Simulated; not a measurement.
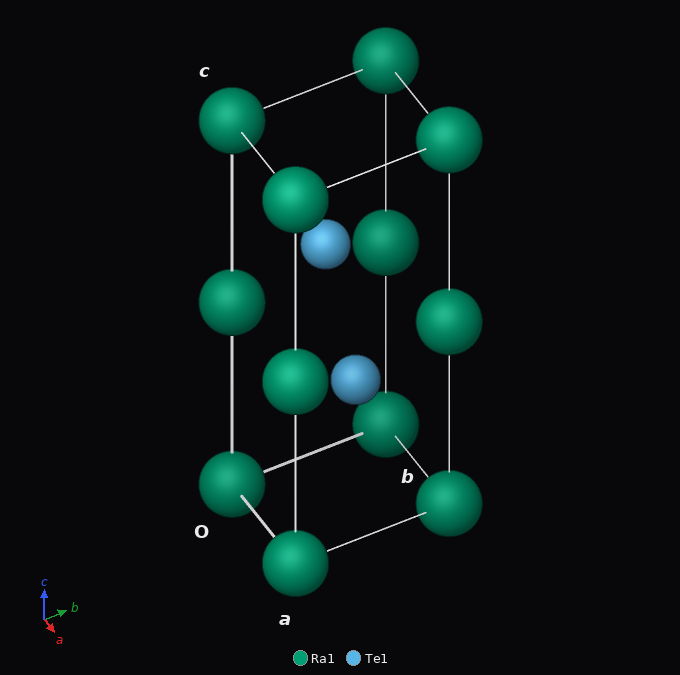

Crystal: RaTe, the geometry relaxed at fixed volume with DFT PBE, scalar-relativistic, plane waves, PAW; the starting structure was generated, so it need not be a known form of this composition. One unit cell; atoms that symmetry makes equivalent share a colour (atoms on faces, edges and corners are repeated). Geometry calculated from the standardised cell; symmetry tolerance 0.002 Å.

a = 5.036 Å, b = 5.036 Å, c = 8.825 Å, α = 90.00°, β = 90.00°, γ = 120.00°; space group P6₃/mmc, No. 194.

One atom of each site: Ra1 (0, 0, 0); Te1 (1/3, 2/3, 1/4).

Q: Give the multiplicity, Wyckoff letter and site symmetry of each site.

A:
| site | Wyckoff | symmetry |
| --- | --- | --- |
| Ra1 | 2a | -3m. |
| Te1 | 2c | -6m2 |

Q: How many free positional parameters does the structure have?

A: 0: Ra1 0, Te1 0.

Cost: a run of the PBE fixed-volume relaxation behind this (4 atoms in its input) needed 25 s (wall time) on 2 threads of Intel Xeon Platinum 8259CL (Skylake/Cascade Lake). The host was shared with other jobs. The program was a development build.
